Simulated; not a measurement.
## Molecular dynamics, with input and output: BN2H5 (part 1 of 2)

- system: BN2H5
- method: RKS PBE-D4/def2-mTZVP

One setting was made poor on purpose. It belongs to a series of runs on one base structure; here: dynamics from the start. Figures and captions count atoms from 1; the log counts them from 0 in places.

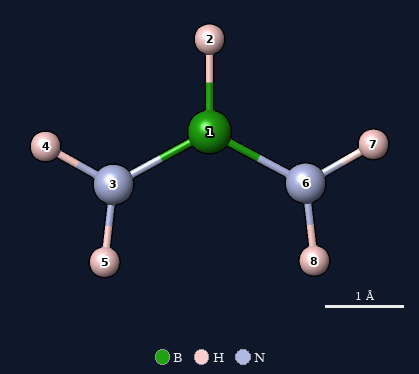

Fig. 1: The input geometry (ball-and-stick view, seen on its broad side; atoms are numbered from 1 in the order of the input). Bond lengths as drawn: B–H 1.20 Å, B–N 1.42 Å and H–N 1.01 to 1.02 Å.

## Input file
```yaml
crystal:
  periodic: [false, false, false]
  atoms:
    - { symbol: B, position_ang: [-0.001555, -0.252444, -0.152502] }
    - { symbol: H, position_ang: [-0.005304, -0.881503, 0.875078] }
    - { symbol: "N", position_ang: [1.247491, 0.066527, -0.744373] }
    - { symbol: H, position_ang: [2.127739, -0.217451, -0.329515] }
    - { symbol: H, position_ang: [1.365112, 0.591176, -1.607326] }
    - { symbol: "N", position_ang: [-1.246327, 0.133325, -0.712815] }
    - { symbol: H, position_ang: [-2.129691, -0.10356, -0.275712] }
    - { symbol: H, position_ang: [-1.357465, 0.66393, -1.572835] }
basis:
  gaussian: { orbitals: def2-mTZVP }
hamiltonian:
  xc: pbe
  dispersion: d4
md:
  timestep: 3.0
  n_steps: 40
  ensemble: nvt_nose_hoover
  temperature: 200.0
  initial_velocities: maxwell_boltzmann
  seed: 757592
```

Run on 1 thread of Arm Neoverse V2, 24 GiB of memory available, shared host.

Command:
```bash
dft run input.yaml --threads 1 --pin off --max-ram 2048MiB --backend cpu --events-out ev --progress --plain --runs-dir out
```

## Log
```
Engine: dft, aarch64-unknown-linux-gnu
Functional definition: PBE
  parameter kappa = 0.804
  parameter beta = 0.06672455060314922
  exchange = pbe_x(kappa = kappa, mu = beta*pi^2/3)
  correlation = pbe_c(beta = beta)
670 factors; their error is unknown
mean field evaluation 1: about -3720.9998 eV, gradient 9.0e1 eV
mean field evaluation 2: about -3686.7109 eV, gradient 1.4e2 eV
mean field evaluation 4: about -3736.1693 eV, gradient 3.8e0 eV
mean field evaluation 8: about -3736.2048 eV, gradient 2.4e-2 eV
mean field evaluation 16: about -3736.1859 eV, gradient 4.7e-5 eV
mean field -3736.18589551 eV, -137.3022991821 hartree, gradient 4.7e-5 eV, S^2 0.000000; 0 other end points of the search recorded, 0 dependent functions left out
the calculation of the forces begins
reference -3736.18593130 eV, -137.3023004976 hartree; 12, 12 occupied and 60, 60 virtual orbitals, 670 factors
md step     0: t =     0.00 fs  T =   200.0 K  F+E_penalty+E_count = -3736.27351954 eV  E_kin = 0.155112 eV  conserved = -3736.11840754 eV  (25 SCF iters)
these checks for a lower state are left out or cut short: starts, cluster_reference, orbital_swaps, neighbouring_geometries, increment
670 factors; their error is unknown
mean field -3735.90434758 eV, -137.2919524866 hartree, gradient 1.4e-5 eV, S^2 0.000000; 0 other end points of the search recorded, 0 dependent functions left out
[... from here on the field's lines of each further geometry are left out, up to the last ...]
md step     1: t =     3.00 fs  T =   273.5 K  F+E_penalty+E_count = -3735.99222032 eV  E_kin = 0.212137 eV  conserved = -3735.78006547 eV  (29 SCF iters, 5 dispersion substeps)
md step     2: t =     6.00 fs  T =   228.0 K  F+E_penalty+E_count = -3734.89116891 eV  E_kin = 0.176863 eV  conserved = -3734.71417183 eV  (35 SCF iters, 5 dispersion substeps)
md step     3: t =     9.00 fs  T =   787.9 K  F+E_penalty+E_count = -3735.09465805 eV  E_kin = 0.611095 eV  conserved = -3734.48266796 eV  (35 SCF iters, 5 dispersion substeps)
md step     4: t =    12.00 fs  T = 19730.7 K  F+E_penalty+E_count = -3730.65187255 eV  E_kin = 15.302330 eV  conserved = -3714.95107662 eV  (35 SCF iters, 11 dispersion substeps)
md step     5: t =    15.00 fs  T = 88300.1 K  F+E_penalty+E_count = -3727.43841316 eV  E_kin = 68.482052 eV  conserved = -3642.44864633 eV  (44 SCF iters, 31 dispersion substeps)
md step     6: t =    18.00 fs  T = 58898.4 K  F+E_penalty+E_count = -3722.89797200 eV  E_kin = 45.679231 eV  conserved = -3626.27978745 eV  (53 SCF iters, 47 dispersion substeps)
md step     7: t =    21.00 fs  T = 36590.9 K  F+E_penalty+E_count = -3723.96479668 eV  E_kin = 28.378414 eV  conserved = -3626.97517636 eV  (48 SCF iters, 47 dispersion substeps)
md step     8: t =    24.00 fs  T = 22539.9 K  F+E_penalty+E_count = -3724.13730760 eV  E_kin = 17.481027 eV  conserved = -3626.84541327 eV  (43 SCF iters, 47 dispersion substeps)
md step     9: t =    27.00 fs  T = 14551.3 K  F+E_penalty+E_count = -3724.79089687 eV  E_kin = 11.285439 eV  conserved = -3626.89029708 eV  (41 SCF iters, 47 dispersion substeps)
md step    10: t =    30.00 fs  T = 10175.3 K  F+E_penalty+E_count = -3725.63616499 eV  E_kin = 7.891550 eV  conserved = -3626.94782042 eV  (42 SCF iters, 47 dispersion substeps)
md step    11: t =    33.00 fs  T =  7458.3 K  F+E_penalty+E_count = -3726.28169432 eV  E_kin = 5.784349 eV  conserved = -3626.95169920 eV  (42 SCF iters, 47 dispersion substeps)
md step    12: t =    36.00 fs  T =  5359.1 K  F+E_penalty+E_count = -3726.42603174 eV  E_kin = 4.156265 eV  conserved = -3626.87516171 eV  (66 SCF iters, 47 dispersion substeps)
md step    13: t =    39.00 fs  T =  4217.9 K  F+E_penalty+E_count = -3726.95840319 eV  E_kin = 3.271241 eV  conserved = -3627.00619801 eV  (40 SCF iters, 47 dispersion substeps)
md step    14: t =    42.00 fs  T =  3396.4 K  F+E_penalty+E_count = -3726.98627261 eV  E_kin = 2.634138 eV  conserved = -3626.71358964 eV  (39 SCF iters, 47 dispersion substeps)
md step    15: t =    45.00 fs  T =  2365.0 K  F+E_penalty+E_count = -3726.27220865 eV  E_kin = 1.834166 eV  conserved = -3626.12127276 eV  (41 SCF iters, 47 dispersion substeps)
md step    16: t =    48.00 fs  T =  2507.7 K  F+E_penalty+E_count = -3727.25168691 eV  E_kin = 1.944853 eV  conserved = -3626.44447484 eV  (42 SCF iters, 47 dispersion substeps)
md step    17: t =    51.00 fs  T = 17659.1 K  F+E_penalty+E_count = -3722.60628567 eV  E_kin = 13.695716 eV  conserved = -3607.50059439 eV  (42 SCF iters, 47 dispersion substeps)
md step    18: t =    54.00 fs  T = 61542.2 K  F+E_penalty+E_count = -3718.86482348 eV  E_kin = 47.729645 eV  conserved = -3553.21302662 eV  (137 SCF iters, 47 dispersion substeps)
md step    19: t =    57.00 fs  T = 31761.9 K  F+E_penalty+E_count = -3720.14576663 eV  E_kin = 24.633293 eV  conserved = -3553.92831545 eV  (79 SCF iters, 47 dispersion substeps)
md step    20: t =    60.00 fs  T = 17400.0 K  F+E_penalty+E_count = -3720.18298673 eV  E_kin = 13.494715 eV  conserved = -3553.88256673 eV  (55 SCF iters, 47 dispersion substeps)
md step    21: t =    63.00 fs  T = 10730.9 K  F+E_penalty+E_count = -3720.75969934 eV  E_kin = 8.322465 eV  conserved = -3554.00632523 eV  (50 SCF iters, 47 dispersion substeps)
md step    22: t =    66.00 fs  T =  6465.9 K  F+E_penalty+E_count = -3720.47651238 eV  E_kin = 5.014688 eV  conserved = -3553.96610086 eV  (67 SCF iters, 47 dispersion substeps)
md step    23: t =    69.00 fs  T =  3933.6 K  F+E_penalty+E_count = -3720.15585597 eV  E_kin = 3.050729 eV  conserved = -3553.94514582 eV  (88 SCF iters, 47 dispersion substeps)
md step    24: t =    72.00 fs  T =  2700.5 K  F+E_penalty+E_count = -3720.16559685 eV  E_kin = 2.094401 eV  conserved = -3553.94794013 eV  (72 SCF iters, 47 dispersion substeps)
md step    25: t =    75.00 fs  T =  2162.4 K  F+E_penalty+E_count = -3720.41682923 eV  E_kin = 1.677043 eV  conserved = -3553.96735286 eV  (86 SCF iters, 47 dispersion substeps)
md step    26: t =    78.00 fs  T =  1781.9 K  F+E_penalty+E_count = -3720.62899031 eV  E_kin = 1.381947 eV  conserved = -3553.98555976 eV  (77 SCF iters, 47 dispersion substeps)
md step    27: t =    81.00 fs  T =  1375.8 K  F+E_penalty+E_count = -3720.67053235 eV  E_kin = 1.066990 eV  conserved = -3553.97583402 eV  (70 SCF iters, 47 dispersion substeps)
md step    28: t =    84.00 fs  T =  1105.7 K  F+E_penalty+E_count = -3720.74068578 eV  E_kin = 0.857552 eV  conserved = -3553.98411301 eV  (110 SCF iters, 47 dispersion substeps)
md step    29: t =    87.00 fs  T =   861.8 K  F+E_penalty+E_count = -3720.76296923 eV  E_kin = 0.668404 eV  conserved = -3553.99233584 eV  (116 SCF iters, 47 dispersion substeps)
md step    30: t =    90.00 fs  T =   688.9 K  F+E_penalty+E_count = -3720.76078572 eV  E_kin = 0.534300 eV  conserved = -3553.97233436 eV  (1304 SCF iters, 47 dispersion substeps)
md step    31: t =    93.00 fs  T =   694.6 K  F+E_penalty+E_count = -3720.92688975 eV  E_kin = 0.538736 eV  conserved = -3554.00435940 eV  (253 SCF iters, 47 dispersion substeps)
md step    32: t =    96.00 fs  T =   556.8 K  F+E_penalty+E_count = -3720.91892654 eV  E_kin = 0.431828 eV  conserved = -3553.99172343 eV  (240 SCF iters, 47 dispersion substeps)
md step    33: t =    99.00 fs  T =   405.0 K  F+E_penalty+E_count = -3720.87993349 eV  E_kin = 0.314072 eV  conserved = -3553.98851028 eV  (240 SCF iters, 41 dispersion substeps)
md step    34: t =   102.00 fs  T =   314.2 K  F+E_penalty+E_count = -3720.87431649 eV  E_kin = 0.243676 eV  conserved = -3553.99451204 eV  (249 SCF iters, 41 dispersion substeps)
md step    35: t =   105.00 fs  T =   220.7 K  F+E_penalty+E_count = -3720.84051765 eV  E_kin = 0.171146 eV  conserved = -3553.99144471 eV  (271 SCF iters, 41 dispersion substeps)
md step    36: t =   108.00 fs  T =   179.0 K  F+E_penalty+E_count = -3720.83483750 eV  E_kin = 0.138787 eV  conserved = -3553.98811220 eV  (252 SCF iters, 41 dispersion substeps)
md step    37: t =   111.00 fs  T =   209.9 K  F+E_penalty+E_count = -3720.89429642 eV  E_kin = 0.162790 eV  conserved = -3553.99534278 eV  (250 SCF iters, 41 dispersion substeps)
md step    38: t =   114.00 fs  T =   195.9 K  F+E_penalty+E_count = -3720.91358836 eV  E_kin = 0.151913 eV  conserved = -3553.99724631 eV  (223 SCF iters, 41 dispersion substeps)
md step    39: t =   117.00 fs  T =   124.6 K  F+E_penalty+E_count = -3720.87068618 eV  E_kin = 0.096618 eV  conserved = -3553.98822902 eV  (238 SCF iters, 41 dispersion substeps)
the calculation of the forces begins
reference -3720.80813001 eV, -136.7371767236 hartree; 12, 12 occupied and 60, 60 virtual orbitals, 670 factors
670 factors; their error is unknown
mean field evaluation 992: about -3720.8152 eV, gradient 9.1e-2 eV
mean field evaluation 1024: about -3720.8079 eV, gradient 1.5e-2 eV
mean field evaluation 1056: about -3720.8077 eV, gradient 2.1e-1 eV
mean field evaluation 1088: about -3712.9488 eV, gradient 3.2e1 eV
mean field evaluation 1120: about -3720.8080 eV, gradient 8.4e-3 eV
mean field evaluation 1152: about -3720.7818 eV, gradient 1.4e0 eV
mean field evaluation 1184: about -3720.8061 eV, gradient 2.2e-1 eV
mean field evaluation 1216: about -3720.8061 eV, gradient 3.2e-2 eV
mean field evaluation 1248: about -3720.8070 eV, gradient 3.7e-2 eV
mean field evaluation 1280: about -3720.8071 eV, gradient 1.8e-9 eV
mean field -3720.80804840 eV, -136.7371737245 hartree, gradient 1.6e-9 eV, S^2 0.000000; 11 other end points of the search recorded, 0 dependent functions left out
the calculation of the forces begins
reference -3720.80813001 eV, -136.7371767236 hartree; 12, 12 occupied and 60, 60 virtual orbitals, 670 factors
md step    40: t =   120.00 fs  T =    97.4 K  F+E_penalty+E_count = -3720.86580549 eV  E_kin = 0.075514 eV  conserved = -3553.99009558 eV  (1529 SCF iters, 41 dispersion substeps)
```

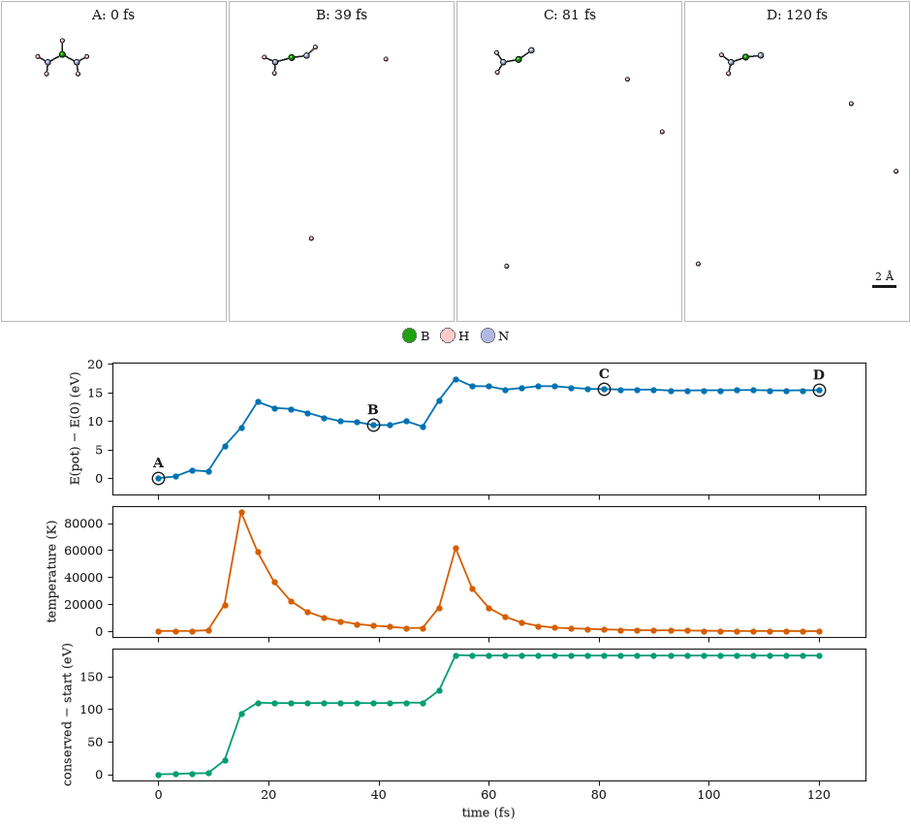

Fig. 2: Frames of the molecular dynamics (ball-and-stick, seen on its broad side) above the curves, on which the letters mark them. The trajectory kept here has 41 frames over 120 fs. The temperature starts at 200 K, ranges from 97 to 88300 K and averages 2486 K over the second half. The potential energy ends 15.408 eV above its first value. The conserved quantity stays within 180 eV. After an unweighted best fit of the last frame on the first, the root-mean-square displacement is 7.57 Å, and H8 has moved furthest (13.70 Å).

```
Total energy: -3720.86588710 eV, -136.7392992576 hartree
Atom 0 at     0.727034    -0.297132    -0.044887 Å, force    -1.409400    -0.146936     0.748684 eV/Å
Atom 1 at   -15.474360     2.114898    -1.621005 Å, force     0.001659    -0.000867     0.000480 eV/Å
Atom 2 at     1.616981     0.136261    -0.951608 Å, force     2.451524    -0.167588    -0.796575 eV/Å
Atom 3 at     2.612738    -0.163997    -0.967118 Å, force    -0.752322     0.312354    -0.069147 eV/Å
Atom 4 at     1.364045     0.749631    -1.710876 Å, force    -0.073065     0.299420    -0.359889 eV/Å
Atom 5 at    -0.322771    -0.555492     0.693447 Å, force    -0.216673    -0.297259     0.476976 eV/Å
Atom 6 at    -9.473787    -1.034095     0.190135 Å, force    -0.001793     0.000897    -0.000570 eV/Å
Atom 7 at    -4.809734     7.468085   -16.617015 Å, force     0.000069    -0.000021     0.000042 eV/Å
Dipole moment:     1.244176     0.111615    -0.383857 e Å
```

## Trajectory as extended XYZ (Å, eV, eV/Å), 41 frames, from step=0 to step=40
```
8
Properties=species:S:1:pos:R:3:forces:R:3 step=0 time_fs=0.0 energy=-3736.27352 temperature=200.0
B    -0.0016   -0.2524   -0.1525   -0.0002   0.0008  -0.0040
H    -0.0053   -0.8815    0.8751   -0.0004  -0.0017   0.0034
N     1.2475    0.0665   -0.7444    0.0076   0.0035  -0.0046
H     2.1277   -0.2175   -0.3295   -0.0061   0.0023  -0.0034
H     1.3651    0.5912   -1.6073   -0.0010  -0.0051   0.0081
N    -1.2463    0.1333   -0.7128   -0.0048   0.0011  -0.0002
H    -2.1297   -0.1036   -0.2757    0.0045   0.0016  -0.0028
H    -1.3575    0.6639   -1.5728    0.0003  -0.0024   0.0036
8
Properties=species:S:1:pos:R:3:forces:R:3 step=1 time_fs=3.0 energy=-3735.99222 temperature=273.5
B    -0.0085   -0.2448   -0.1484    0.6524  -0.2840  -0.1432
H     0.0083   -0.9358    0.8585   -0.1121   0.3277  -0.2039
N     1.2512    0.0693   -0.7454   -1.0020  -0.4225   0.8833
H     2.0954   -0.2559   -0.3058    0.4579   0.0453  -0.1405
H     1.3357    0.5673   -1.6080    0.3889   0.3535  -0.5744
N    -1.2395    0.1416   -0.7227   -0.5572  -2.9998   5.3584
H    -2.1149   -0.1469   -0.2306    0.9214   0.3878  -0.6732
H    -1.3960    0.5890   -1.5179   -0.7493   2.5919  -4.5065
8
Properties=species:S:1:pos:R:3:forces:R:3 step=2 time_fs=6.0 energy=-3734.89117 temperature=228.0
B    -0.0103   -0.2394   -0.1454    1.2907  -0.1542  -0.7608
H     0.0122   -0.9619    0.8243   -0.2131   0.2407   0.1205
N     1.2488    0.0695   -0.7409    0.0747   0.2351  -0.3662
H     2.1026   -0.2904   -0.2942   -0.2889   0.4166  -0.6499
H     1.3399    0.5739   -1.6582    0.1984  -0.6747   1.2664
N    -1.2361    0.1312   -0.6993    0.9919   3.1572  -5.4904
H    -2.0208   -0.1569   -0.2434   -3.2305  -0.7825   1.1553
H    -1.4990    0.7374   -1.8511    1.1767  -2.4382   4.7251
8
Properties=species:S:1:pos:R:3:forces:R:3 step=3 time_fs=9.0 energy=-3735.09466 temperature=787.9
B    -0.0016   -0.2353   -0.1485    0.5845  -0.3778  -0.5377
H    -0.0022   -0.9673    0.8005   -0.1051   0.1499   0.3226
N     1.2467    0.0711   -0.7387   -0.7091  -0.5460   1.3759
H     2.0848   -0.2890   -0.3386    0.7858  -0.2191   0.2116
H     1.3611    0.5224   -1.5992    0.2860   0.8989  -1.5748
N    -1.2267    0.1405   -0.7101   -5.5306   0.6569  -1.7354
H    -2.2050   -0.2342   -0.1567    3.4699   1.4985  -2.2909
H    -1.5003    0.6748   -1.7756    1.2186  -2.0614   4.2288
8
Properties=species:S:1:pos:R:3:forces:R:3 step=4 time_fs=12.0 energy=-3730.65187 temperature=19730.7
B     0.0117   -0.2342   -0.1559   -1.5567  -0.3721  -0.3084
H    -0.0256   -0.9597    0.8045    0.0961   0.2173   0.1812
N     1.2403    0.0693   -0.7280    2.2583   0.8121  -1.9475
H     2.1347   -0.3065   -0.3647   -0.7983   0.2869  -0.1927
H     1.4069    0.5483   -1.6760   -0.5099  -0.8147   1.8508
N    -1.2515    0.1538   -0.7316    9.9963 -20.2471  43.0811
H    -2.0900   -0.1824   -0.2675    0.1505  -0.0124   0.1421
H    -1.3967    0.4349   -1.3362   -9.6364  20.1300 -42.8066
8
Properties=species:S:1:pos:R:3:forces:R:3 step=5 time_fs=15.0 energy=-3727.43841 temperature=88300.1
B     0.0122   -0.2361   -0.1654    1.7760  -0.4486  -0.0400
H    -0.0398   -0.9342    0.8236    0.1263  -0.3589   0.6181
N     1.2479    0.0725   -0.7296    0.7600  -0.2913   0.9903
H     2.1152   -0.2990   -0.4058    0.5522  -0.4298   0.6519
H     1.4076    0.5045   -1.5934   -0.2961   0.8821  -1.7878
N    -1.2146    0.0439   -0.4912   18.6370   5.6674  -3.8802
H    -1.9677   -0.1340   -0.3611  -21.5916  -4.9613   3.3188
H    -2.1088    1.9002   -4.5196    0.0362  -0.0595   0.1289
8
Properties=species:S:1:pos:R:3:forces:R:3 step=6 time_fs=18.0 energy=-3722.89797 temperature=58898.4
B     0.0252   -0.2408   -0.1731   16.2609  -3.3715   2.0057
H    -0.0412   -0.9420    0.8855   -0.8554   0.3710  -0.4946
N     1.2579    0.0734   -0.7254    2.9632   0.6606  -1.5342
H     2.1422   -0.3260   -0.3878   -0.5336   0.1882  -0.1403
H     1.3856    0.5380   -1.6661   -0.4934  -0.7562   1.4163
N    -1.0839   -0.0097   -0.3273  -17.9464   2.8983  -1.2952
H    -3.5200   -0.4751   -0.1802    0.6026   0.0100   0.0417
H    -2.6546    3.0243   -6.9620    0.0020  -0.0004   0.0004
8
Properties=species:S:1:pos:R:3:forces:R:3 step=7 time_fs=21.0 energy=-3723.96480 temperature=36590.9
B     0.1503   -0.2682   -0.1647    0.7146  -0.6166   0.6147
H    -0.1072   -0.9197    0.8951   -1.0415   0.3836  -0.3863
N     1.2817    0.0777   -0.7306    4.2109   0.0379  -0.2168
H     2.1223   -0.3323   -0.3846    1.0758  -0.0712  -0.1562
H     1.3314    0.5061   -1.6140    0.2047   0.6242  -1.3199
N    -1.0822   -0.0348   -0.2092   -5.2137  -0.3561   1.4726
H    -4.6598   -0.7348   -0.0389    0.0485  -0.0016  -0.0083
H    -3.0713    3.8828   -8.8271    0.0007  -0.0001   0.0001
8
Properties=species:S:1:pos:R:3:forces:R:3 step=8 time_fs=24.0 energy=-3724.13731 temperature=22539.9
B     0.2534   -0.2941   -0.1537   -8.8402   0.5690   1.0775
H    -0.2389   -0.8727    0.8729   -1.0632   0.2285  -0.0358
N     1.3237    0.0813   -0.7358    6.5634   1.0271  -2.7238
H     2.1894   -0.3428   -0.3942    0.4195   0.5147  -0.7979
H     1.3046    0.5291   -1.6746    0.3838  -0.5013   0.9628
N    -1.1097   -0.0564   -0.1085    2.5210  -1.8367   1.5199
H    -5.5492   -0.9384    0.0712    0.0151  -0.0012  -0.0029
H    -3.3977    4.5555  -10.2887    0.0006  -0.0001   0.0001
8
Properties=species:S:1:pos:R:3:forces:R:3 step=9 time_fs=27.0 energy=-3724.79090 temperature=14551.3
B     0.2707   -0.3103   -0.1374   -6.4782   2.2235  -1.0213
H    -0.4234   -0.8185    0.8529   -1.3702   0.1962   0.2195
N     1.3927    0.0898   -0.7550    2.5678  -0.8944   1.1482
H     2.2739   -0.3114   -0.4628    0.6010   0.2461  -0.5434
H     1.3131    0.5086   -1.6481    0.2316   0.4543  -1.1332
N    -1.1172   -0.0834   -0.0216    4.4427  -2.2251   1.3309
H    -6.2423   -1.0975    0.1570    0.0047  -0.0006  -0.0007
H    -3.6525    5.0806  -11.4296    0.0004  -0.0001   0.0001
8
Properties=species:S:1:pos:R:3:forces:R:3 step=10 time_fs=30.0 energy=-3725.63616 temperature=10175.3
B     0.2378   -0.3071   -0.1319   -1.2929   2.9614  -2.8345
H    -0.6757   -0.7608    0.8546   -1.4745  -0.4733   1.2306
N     1.4617    0.0915   -0.7638   -0.7535  -0.3524   0.0330
H     2.3874   -0.2675   -0.5593    0.0579  -0.0021  -0.1694
H     1.3377    0.5275   -1.7146    0.2576  -0.6797   1.2141
N    -1.0985   -0.1172    0.0549    3.2040  -1.4535   0.5262
H    -6.7922   -1.2238    0.2250    0.0011  -0.0004  -0.0001
H    -3.8547    5.4975  -12.3353    0.0002   0.0000   0.0000
```

Time and hardware: the PBE-D4/def2-mTZVP dynamics run behind this (8 atoms in its input) took 2.5 min of wall time on one thread of Arm Neoverse V2. The machine was shared, and the program was a development build.
